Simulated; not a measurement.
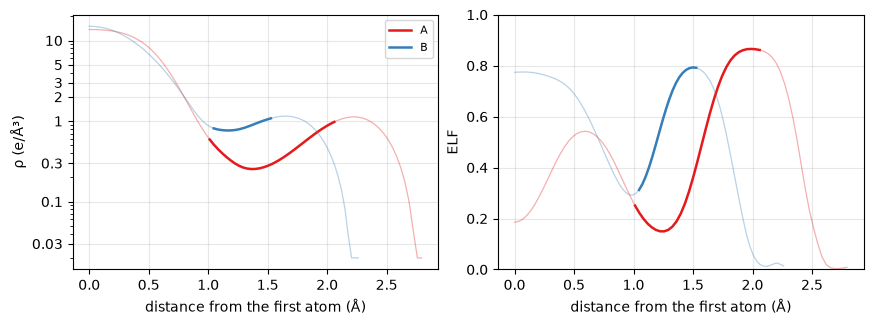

The picture shows: PdRh2S4. Valence pseudo-density and ELF along straight lines between neighbouring atoms. Thin, pale parts lie inside the atomic spheres.

Space group I422; a cell that goes back to a database of computed crystals (as listed there, or changed since), not necessarily the ambient phase; started from the SrAl2Te4-97 prototype, which need not be the ambient phase; computed without spin polarisation.

Method: DFT, r2SCAN+rVV10, plane waves, PAW.

Core electrons are frozen (PAW), and the valence fields are smoothed inside the atomic spheres.

> Which curve belongs to which contact (Pd–S and Rh–S)? The first atom named is at distance zero.

Curve A: Pd–S (2.79 Å): ρ is about 0.25 e/Å³ halfway; the ELF peaks at about 0.85 in the valence shell of S, 0.8 Å from its nucleus, and drops to about 0.15 between the two atoms. Curve B: Rh–S (2.26 Å): ρ at the midpoint is about 0.77 e/Å³; the ELF peaks at about 0.80 in the valence shell of S, 0.8 Å from its nucleus, and is about 0.40 at the midpoint.

Cost: the r2SCAN+rVV10 relaxation behind this (7 atoms in its input) took 64 s of wall time on 4 threads of Arm Neoverse V1, with a peak memory of 0.8 GiB. The host was shared, so the time is rough. The program was a development build.
